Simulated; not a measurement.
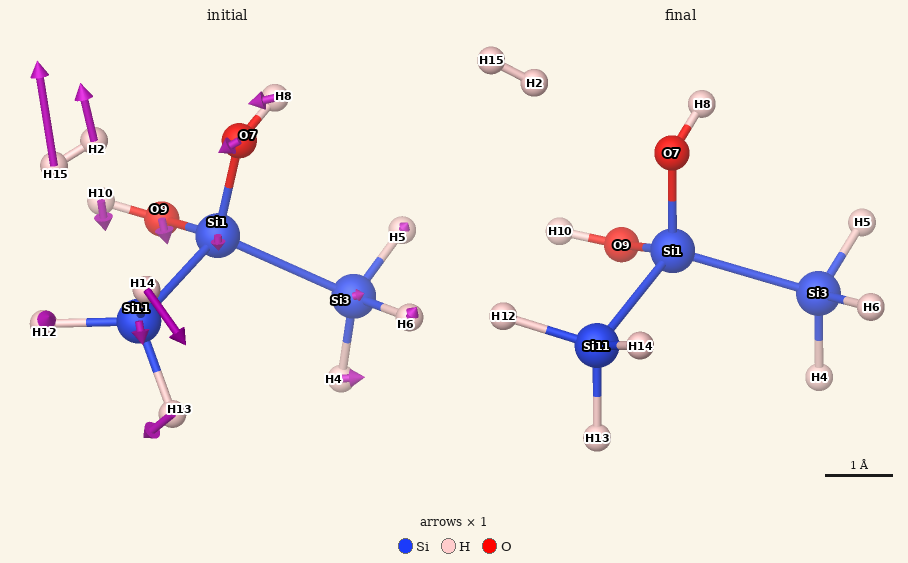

The structure of Si3H10O2 before (left) and after (right) a relaxation, at one scale. The purple arrows give the displacements, at their true length.

A ball-and-stick model, seen at a tilt.

The run was meant to prepare an end point of a later path (reaction) calculation, from a guessed geometry; whether the relaxed structure still is that end point isn't judged here.

Theory: RKS BHLYP/def2-SVP.

The input:
```yaml
crystal:
  periodic: [false, false, false]
  atoms:
    - { symbol: Si, position_ang: [0.576179, -0.521198, -0.134746] }
    - { symbol: H, position_ang: [-1.118341, -0.598062, 1.924639] }
    - { symbol: Si, position_ang: [2.214858, 0.148587, -1.67987] }
    - { symbol: H, position_ang: [2.705379, -0.986212, -2.498451] }
    - { symbol: H, position_ang: [1.652362, 1.186359, -2.582352] }
    - { symbol: H, position_ang: [3.36845, 0.744994, -0.959372] }
    - { symbol: O, position_ang: [0.036208, 0.842559, 0.664431] }
    - { symbol: H, position_ang: [-0.261928, 1.574699, 0.129661] }
    - { symbol: O, position_ang: [-0.612367, -1.209872, -1.075604] }
    - { symbol: H, position_ang: [-1.329494, -1.651042, -0.624694] }
    - { symbol: Si, position_ang: [1.285025, -1.963294, 1.455096] }
    - { symbol: H, position_ang: [0.310518, -3.067589, 1.643336] }
    - { symbol: H, position_ang: [2.566987, -2.581312, 1.022841] }
    - { symbol: H, position_ang: [1.512497, -1.288704, 2.754248] }
    - { symbol: H, position_ang: [-1.187132, -1.263614, 2.175337] }
basis:
  gaussian: { orbitals: def2-SVP }
hamiltonian:
  xc: { name: BHLYP }
relax:
  f_tol: 0.03
  max_steps: 50
```

Command:
```bash
dft run input.yaml --threads 4 --pin off --max-ram 5120MiB --backend cpu --events-out ev --progress --plain --runs-dir out
```

Q: What changed between the two?

A: The atom that moves furthest after the best rigid fit is H15 (1.64 Å). By element the largest moves are H 1.64 Å, O 0.43 Å, Si 0.38 Å. Some distances before and after: Si1–Si11 2.260 → 2.349 Å, H2–H15 0.715 → 0.756 Å, Si1–O7 1.670 → 1.666 Å, Si1–O9 1.665 → 1.661 Å. Bond angles that change, for instance: Si3–Si1–O7 107.9° → 110.8°, O7–Si1–Si11 106.6° → 103.8°. Among other motions, groups turn about Si1–Si11 by about 40°. After 17 accepted moves (19 points after the start) the energy has fallen by 0.256 eV. The largest force component goes from 1.5 to 0.024 eV/Å. The line search rejected the trial steps at points 6, 9 of the run, counted from 0. The forces were under the threshold at step 16 (counted from 0), but the run went on from there.

Limits of the set-up: the start holds two separate molecules, 2.2 Å apart at their closest, whose relative position is a soft coordinate and is computed without a dispersion correction.

A run of the BHLYP/def2-SVP relaxation behind this (15 atoms in its input) took 65 s (wall time) on 4 threads of Intel Xeon Platinum 8259CL (Skylake/Cascade Lake), with a peak memory of 0.38 GiB. The host was shared, so the time is rough. The program was a development build.
